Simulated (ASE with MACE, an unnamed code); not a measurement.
Below: the Lowdin charge (valence less population) of amorphous Ta2O5 at 8.06 g/cm^3.

Level of theory: Kohn-Sham DFT, PBE, PAW (set soft_2), plane waves, in the unnamed code. Run with cutoff 420 eV, 1×1×1 k-mesh, Fermi-Dirac occupations, smearing width 0.025 eV, threads 4, repeats 1×1×1, PAW set soft 2. One k-point samples the zone, so gaps and level spacings can miss the band edges. Only the Γ point is sampled in the main run, in a cell whose shortest periodic width is 10 Å. The levels lack spin–orbit coupling, which is large for the heavy elements here.

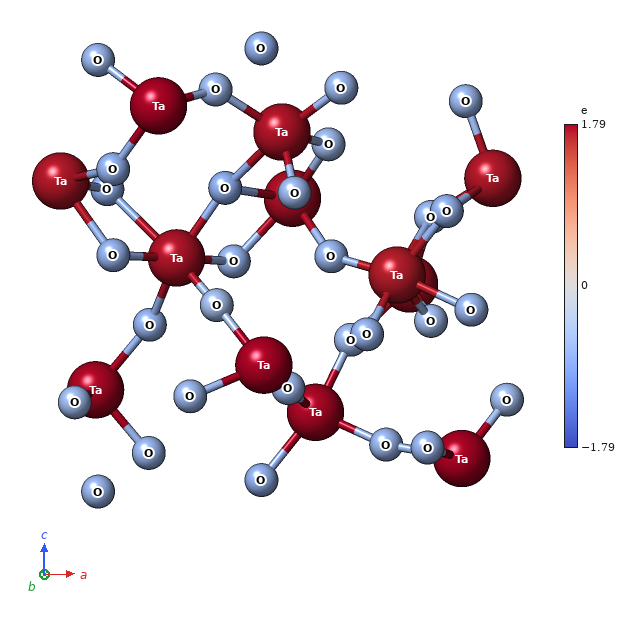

Atoms coloured by Lowdin charge (valence less population). Drawn is a slice 5 Å thick, seen along the normal of the ac plane. Bonds to atoms that aren't drawn are left out.

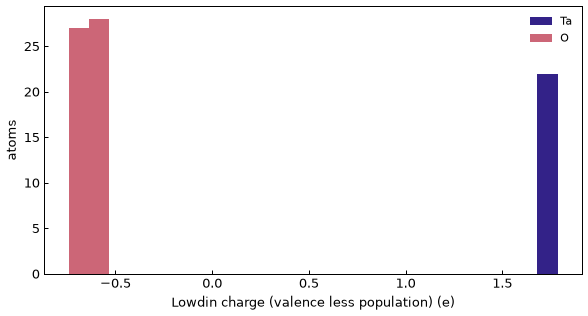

Lowdin charge (valence less population) as a stacked histogram.

Q: What does this show?

Electrons move towards the most electronegative element, O, which turns negative. Of the Lowdin charge (valence less population) by atom, the largest in size is 1.79 e, on Ta3; means by element: Ta 1.74, O -0.64.

Measured cost of this study's runs, whether or not they are used above (Ta2O5, 77 atoms), all on 4 threads of Arm Neoverse V1, shared host:

| program | run | level | k-mesh | cutoff | wall time |
| --- | --- | --- | --- | --- | --- |
| unnamed code | SCF | PBE | 1×1×1 | 420 eV | 12 s |
| unnamed code | relaxation of atoms | PBE | 1×1×1 | 420 eV | 81 s |
| unnamed code | SCF and DOS | PBE | 1×1×1 | 420 eV | 19 s |
| unnamed code | SCF and DOS | PBE | 2×2×2 | 420 eV | 2.6 min |
| unnamed code | SCF and DOS | HSE06 | 1×1×1 | 420 eV | 4.5 min |
| unnamed code | SCF and DOS | r2SCAN | 1×1×1 | 500 eV | 49 s |
| unnamed code | SCF and DOS | PBEsol | 1×1×1 | 420 eV | 19 s |

[Hosts, paths, dates, database ids (printed as entryN), source tags and the programs' standing remarks are cut or masked in the printed files.]
